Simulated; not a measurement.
# States layer by layer in Si/Mg(0001)

The density of states of Si/Mg(0001), projected onto the atoms of each layer (PBE, 6 × 6 k-points in the plane). Symbols along the top name the layers, the dashed line is the Fermi level. The brightest or darkest 1 % of values share one colour.

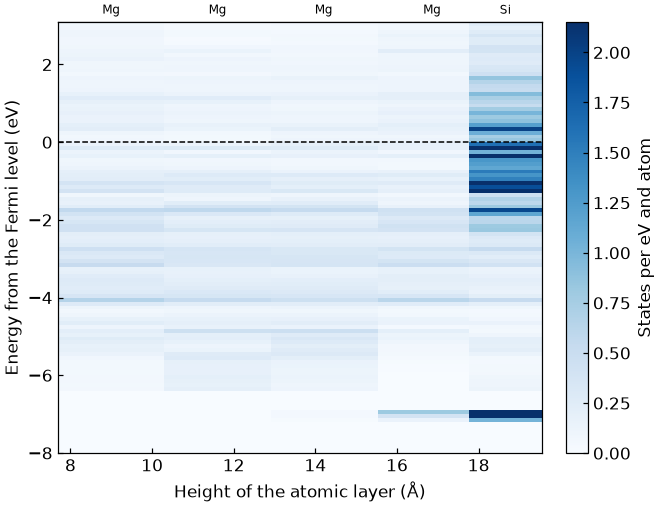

Within 1 eV of the Fermi level the Si layer at 18.7 Å (one atom a cell, where full layers have four) has the most states, 1.33 per eV and atom, and the Mg layers at 11.6, 14.2 and 16.9 Å the fewest, 0.14. There is one Si atom to 35.7 Å² of surface. Si sits on the upper face alone, in fcc hollows; whether it would rather sit elsewhere isn't told here. The lower face is bare. Only some of the empty bands were computed, so the map stops below the last of them and may lack states near its top.

The run (relaxation of atoms and DOS, PBE, Mg16Si, 17 atoms, k-mesh 6×6×1, cutoff 420 eV) took 56 s on 4 threads of Arm Neoverse V1, shared host.
